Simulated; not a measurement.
## Electronic structure of BCl$_{2}$H$_{5}$OSi in real space

Input

```
crystal:
  periodic: [false, false, false]
  atoms:
    - { symbol: B, position_ang: [0.094937, 0.464881, -0.039078] }
    - { symbol: H, position_ang: [-0.08501, 0.428424, 1.147358] }
    - { symbol: Cl, position_ang: [1.686859, 0.813236, -0.667002] }
    - { symbol: Cl, position_ang: [-1.293935, 0.400703, -1.114741] }
    - { symbol: O, position_ang: [0.274553, -2.052889, 0.615031] }
    - { symbol: Si, position_ang: [-0.757596, -3.211552, -0.074147] }
    - { symbol: H, position_ang: [0.072349, -4.438699, -0.301986] }
    - { symbol: H, position_ang: [-1.898521, -3.521253, 0.860903] }
    - { symbol: H, position_ang: [-1.313717, -2.73238, -1.386689] }
    - { symbol: H, position_ang: [-0.134619, -1.43187, 1.267253] }
basis:
  gaussian: { orbitals: def2-SVP }
hamiltonian:
  xc: pbe
  dispersion: d4
relax:
  f_tol: 0.03
  max_steps: 50
output:
  orbitals: {}
```

Command:

```sh
dft run input.yaml --threads 2 --pin off --max-ram 3072MiB --backend cpu --events-out ev --progress --plain --runs-dir out
```

The fields are those of the relaxed geometry.

These are results of an electronic-structure code, RKS PBE-D4/def2-SVP, not measurements.

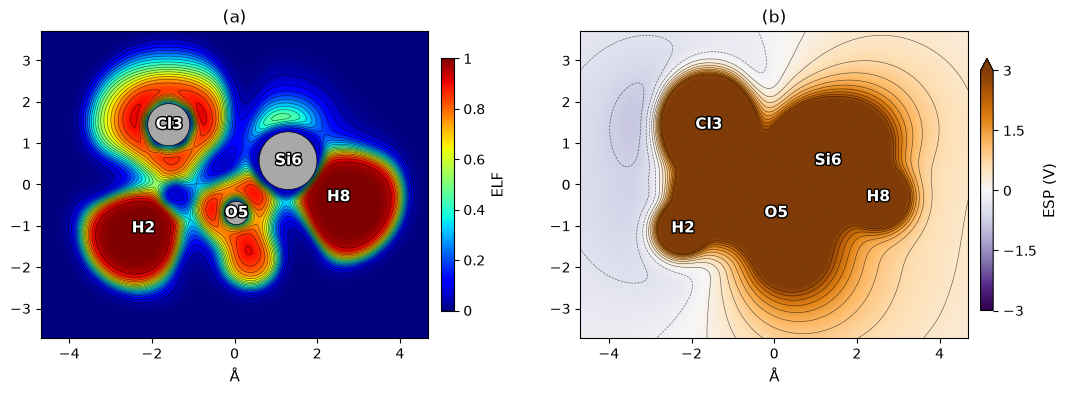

Figure 1. (a) ELF; (b) electrostatic potential on the plane of atoms O5, Si6 and H8. Grey discs cover the atomic cores in the ELF map.

### What do the fields say about this system?

The plane passes through H, Cl, O and Si nuclei. Si–O (1.78 Å): the ELF peaks at about 0.90 between the atoms; a polar covalent bond. Si–H (1.50 Å): the ELF climbs to about 1 towards the hydrogen, as it does in any bond to H. The ELF also peaks beside Cl3, away from the bonds: lone-pair regions. In this plane, outside the dense part of the molecule, the potential is most negative (−0.8 V) near Cl3.

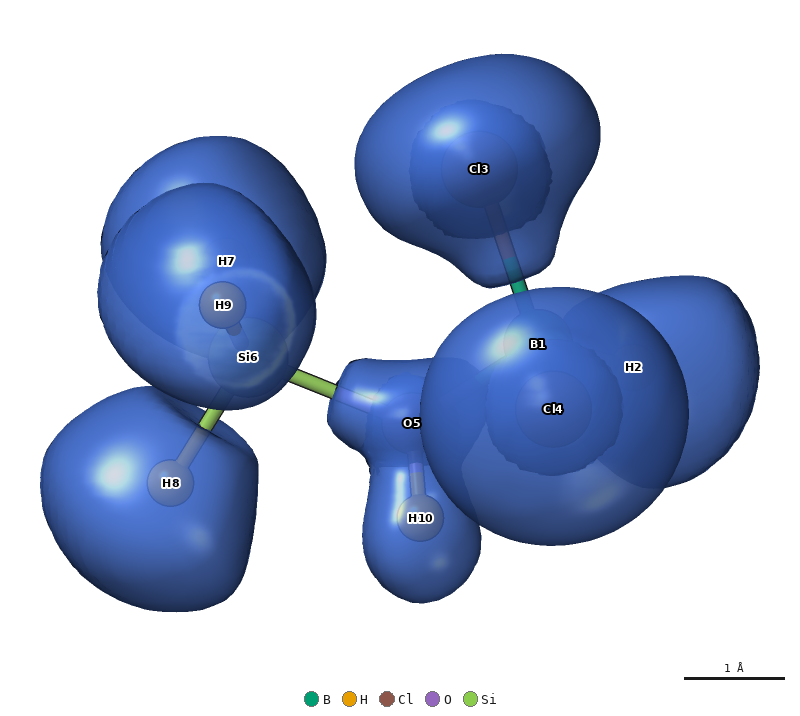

Figure 2. Isosurface of the electron localisation function at 0.75 (blue), seen at a tilt. Core shells and regions of very low density are left out.

### Identify the bonds, lone pairs and shells in this picture.

At this value the surface marks out four regions around hydrogen nuclei, two regions on Cl in which the atom's valence shell and bonds are merged and one joined region spread over several atoms (H, O), in which their bonds and any lone pairs are merged.


B–O (1.62 Å): the ELF peaks at about 0.90 between the atoms: a shared but strongly polarised pair.

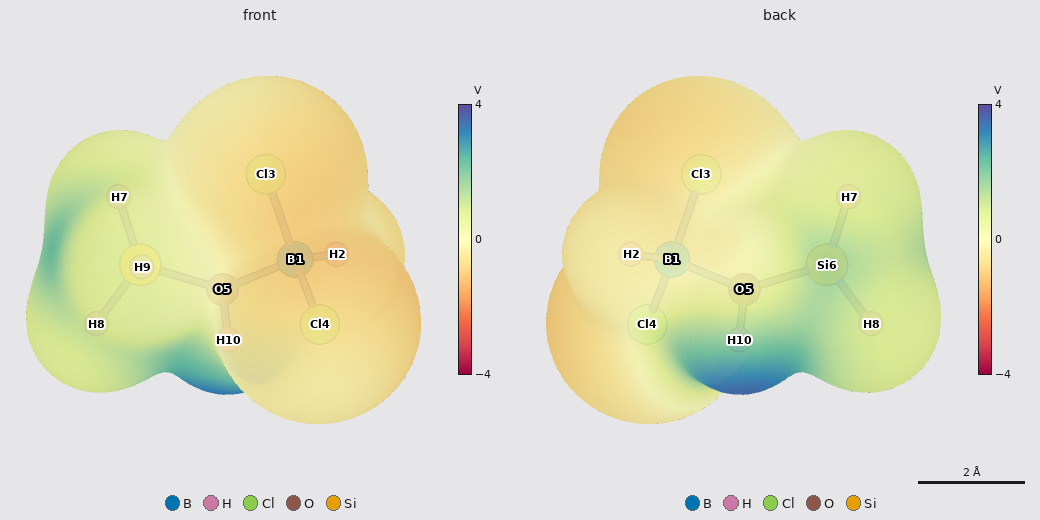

Figure 3. The electrostatic potential painted on the density surface at 0.002 e/bohr³, seen from the front and from behind; red is negative and blue positive.

### Where is the surface potential most negative and most positive?

The most negative region (about −1.1 V) lies over Cl3 and Cl4, the most positive (about +3.4 V) over H10.

The PBE-D4/def2-SVP relaxation behind this (10 atoms in its input) needed 61 s (wall time) on 2 threads of Arm Neoverse V1, with a peak memory of 0.15 GiB. The host was shared with other jobs. The program was a development build.
